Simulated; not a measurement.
# 56SiO₂–25CaO–19BaO (mol %) glass: pair distribution functions

A 56SiO₂–25CaO–19BaO (mol %) glass at 3.32 g/cm³. 82 atoms were melted at 4000 K with the pair potential of Pedone and co-workers (2006) and cooled to 300 K at 10 K/ps. After that cell and atoms were relaxed with PBE. g(r) compares the number of pairs at each distance with that of a uniform spread of atoms; distances are smeared by 0.07 Å. Other pairs aren't drawn.

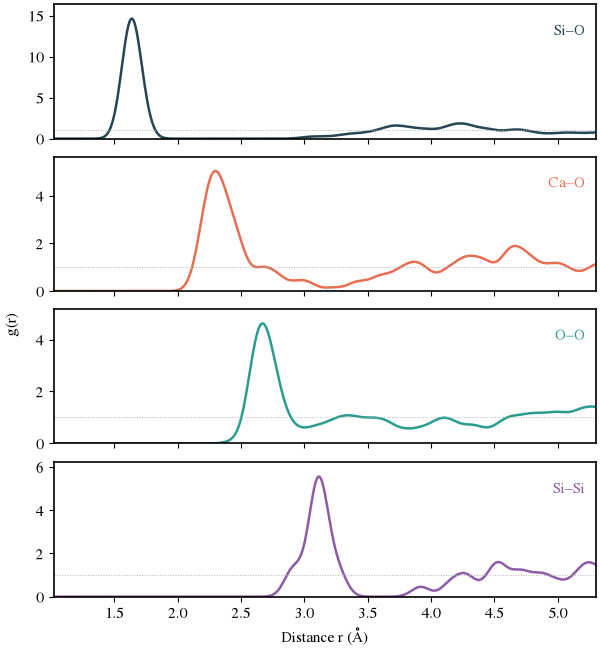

The Si–O bonds average 1.65 Å, with a spread of 0.04 Å, and no Si–O pair lies between 1.75 and 3.01 Å, so neighbours can be counted without a choice of cutoff: every Si atom has four. The first O–O peak is at 2.67 Å, 1.62 times the bond length; in a regular tetrahedron the edge is 1.63 times the distance from the centre to a corner. g(r) of Ca–O peaks at 2.3 Å. Counted to 3.2 Å, a Ca atom has 5.8 O neighbours on average, and 0.1 Å more makes that 5.9. Beyond 5.3 Å, half the width of the box, the cell's own copies would show.

Unless a measurement is named, the values are calculated.

Measured cost: 5.7 min on 4 threads of Arm Neoverse V1, shared host (cell relaxation, PBE, Ba3Ca4Si9O25, 82 atoms, k-mesh 1×1×1, cutoff 420 eV).
